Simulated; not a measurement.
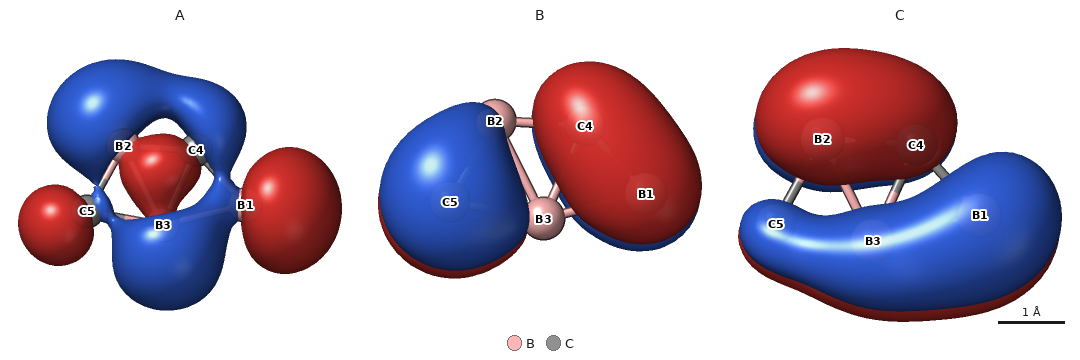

Figure. C2B3 (quartet). Three frontier orbitals at ±0.08 Å⁻³ᐟ² (red and blue are the two phases), in no order.

Geometry: PBE0-D4/def2-SVP.

Theory: UKS PBE0-D4/def2-TZVP.

```xyz
5

B    -0.2011   -1.6474   -0.0380
B     0.7485    0.8481    0.0236
B    -0.7386   -0.0573   -0.0059
C     0.7926   -0.5885   -0.0079
C    -0.6014    1.4452    0.0282
```

**Order the three orbitals by energy and name them. All are α orbitals.**

B is the HOMO−1 (α) (−7.80 eV). By Hirshfeld shares it lies mainly on C5 (about 40 %), C4 (about 25 %), B1 (about 15 %) and B2 (about 10 %); it changes sign across the molecular plane (π type); π-bonding across B1–C4 and B2–B3; π-antibonding (a node) across B1–B3, B2–C4 and B3–C4. A is the HOMO (α) (−6.45 eV). Its weight (Hirshfeld) is mainly on B1 (about 30 %), B2 (about 25 %), B3 (about 20 %), C4 (about 15 %) and C5 (about 10 %); it is symmetric in the molecular plane (an in-plane orbital: σ, lone-pair or in-plane π type). C is the LUMO (α) (−2.41 eV). By Hirshfeld shares it lies mainly on B1 (about 30 %), B2 (about 25 %), C4 (about 20 %), B3 (about 20 %) and C5 (about 5 %); it changes sign across the molecular plane (π type); π-bonding across B1–B3 and B2–C4; π-antibonding (a node) across B1–C4, B2–B3 and B3–C4.

**What is the gap between the highest occupied and lowest empty α orbitals?**

4.04 eV between the orbital energies.

Time and hardware: the PBE0-D4/def2-TZVP single point behind this (5 atoms in its input) needed 1.6 s on 4 threads of Arm Neoverse V2. Launch command: `dft run in.yaml --threads 4 --pin off --events-out ev --progress --plain --max-ram 3916MiB`. The host was shared, and the program was a development build.
